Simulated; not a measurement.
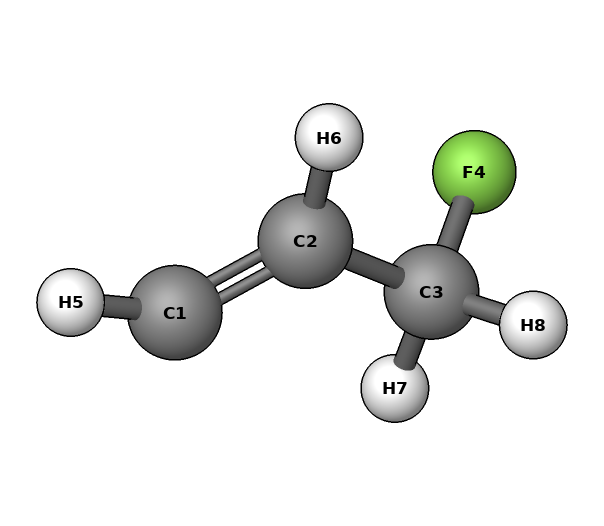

The questions are on Mulliken charges. State: neutral, doublet. The computed structure is the end point of a PBE0-D4/def2-TZVP optimisation. No frequency run is at hand to confirm it as a minimum. Properties computed with UKS B3LYP-D4/def2-TZVPP.

Question: Which atom carries the highest charge (most positive or least negative)?

Answer: H5 (0.14 e).

Question: And the lowest?

Answer: F4 (−0.25 e).

Give the Mulliken charges atom by atom.

| atom | value (e) |
| --- | --- |
| C1 | −0.18 |
| C2 | −0.12 |
| C3 | 0.13 |
| F4 | −0.25 |
| H5 | 0.14 |
| H6 | 0.11 |
| H7 | 0.08 |
| H8 | 0.08 |

Mulliken values depend strongly on the basis set and can even reverse the polarity of a bond.

The B3LYP-D4/def2-TZVPP single point behind this (8 atoms in its input) took 6.5 s of wall time on 2 threads of AMD EPYC 7R13. The host was shared, so the time is rough. The program was a development build.
